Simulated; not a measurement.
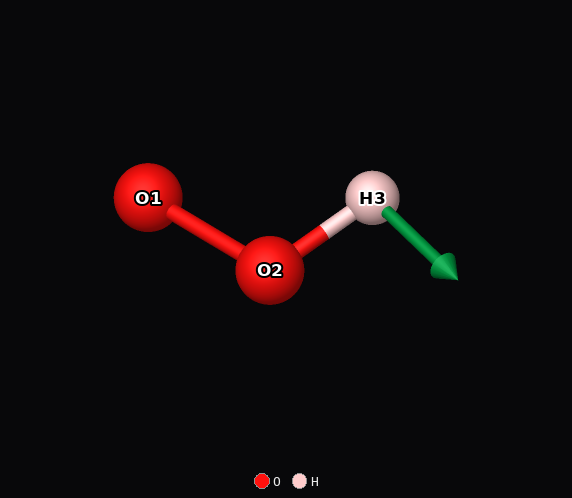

The arrows show one normal mode. State: neutral, doublet. Harmonic vibrations computed with UKS PBE0-D4/def2-TZVP at a stationary point of the same level.

Q: What kind of motion is it?

A: Mostly H–O–O bending.

Q: At what wavenumber does it lie?

A: 1458 cm⁻¹; it is mode 2 of 3 counted from the lowest.

Cost: a run of the PBE0-D4/def2-TZVP vibrational analysis behind this (3 atoms in its input) needed 8.1 s (wall time) on 2 threads of AMD EPYC 7R13. The host was shared, and the program was a development build.
